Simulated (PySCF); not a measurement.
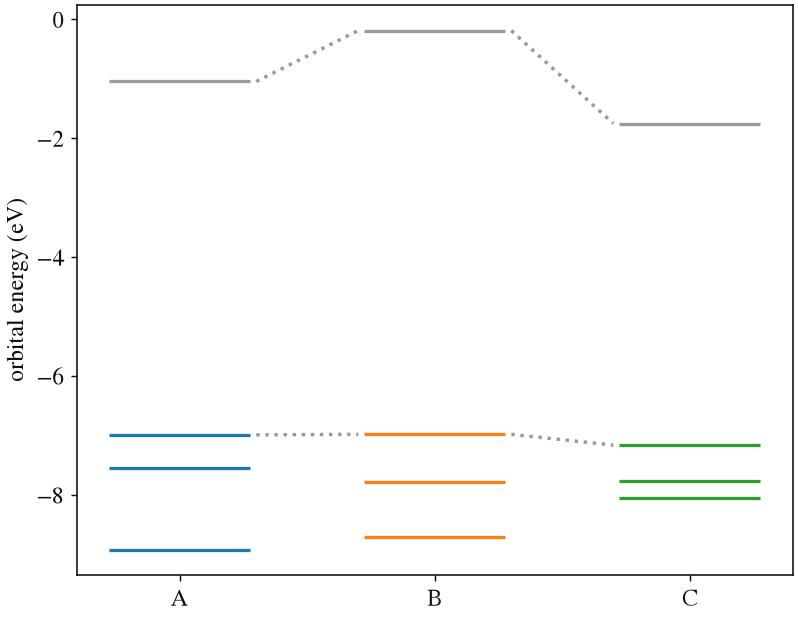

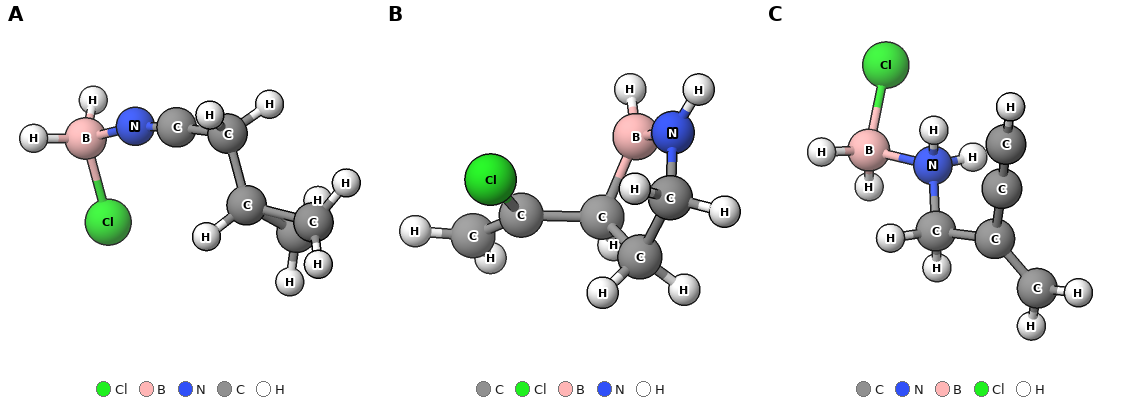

Related molecules: A is C₅H₉BClN, SMILES Cl[BH2-][N+]#CCC1CC1; B is C₅H₉BClN, SMILES C=C(Cl)[C@H]1BNCC1; C is C₅H₉BClN, SMILES C#CC(=C)C[NH2+][BH2-]Cl. Frontier orbital energies, PBE0/def2-SVPD with PySCF, at a GFN2-xTB geometry (no frequency check); drawn are at most three filled levels and, in grey, the LUMO with any level within 0.03 eV of it; dotted lines join the HOMOs and the LUMOs.

Question: What does the change do to the frontier levels?

Answer: From A to B the HOMO hardly moves and the LUMO rises by 0.85 eV, so the separation goes from 5.94 to 6.79 eV. From A to C the HOMO falls by 0.17 eV and the LUMO falls by 0.71 eV, so the separation goes from 5.94 to 5.41 eV.

Limits of at least one run: one conformer of a flexible molecule; the tight-binding geometry is rougher than a DFT one and adds to the error.

Time and hardware: 3 timed runs behind this (TDDFT PBE0/def2-SVPD; inputs of 17 atoms) needed 45 to 56 s of wall time each, on one thread of Arm Neoverse V1. The hosts were shared with other jobs.
